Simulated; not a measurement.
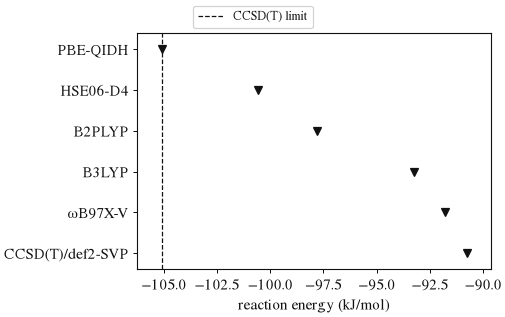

Electronic reaction energy of C₄H₉FO (CCOCCF) + H₂ ([H][H]) → C₄H₁₀O (CCOCC) + HF (F) (SMILES in brackets) at several levels (functionals in def2-TZVPP unless a basis is named), isolated molecules at PBE0-D4 triple-zeta geometries, minima by their frequencies, no zero-point or thermal terms. The line is frozen-core CCSD(T) at the basis limit (MP2 extrapolated from triple and quadruple zeta, plus CCSD(T) less MP2 in a smaller set). PBE-QIDH and B2PLYP hold a correlation term that converges slowly with the basis, so part of the distance to the limit is basis error. No dispersion term is added to PBE-QIDH, B2PLYP and B3LYP. The distance of CCSD(T)/def2-SVP to the limit includes basis error.

Q: Which level comes closest to the line (CCSD(T) limit), and which misses most?

A: Closest PBE-QIDH (−105.1 kJ/mol), against −105.1 kJ/mol; farthest CCSD(T)/def2-SVP (−90.8 kJ/mol).

Q: Give the values.

A:
```
           level  kJ/mol  less CCSD(T) limit
        PBE-QIDH  −105.1                 0.0
        HSE06-D4  −100.6                 4.5
          B2PLYP   −97.8                 7.3
           B3LYP   −93.3                11.8
         ωB97X-V   −91.8                13.3
CCSD(T)/def2-SVP   −90.8                14.3
   CCSD(T) limit  −105.1                 0.0
```

Caveats: one conformer of each flexible molecule.
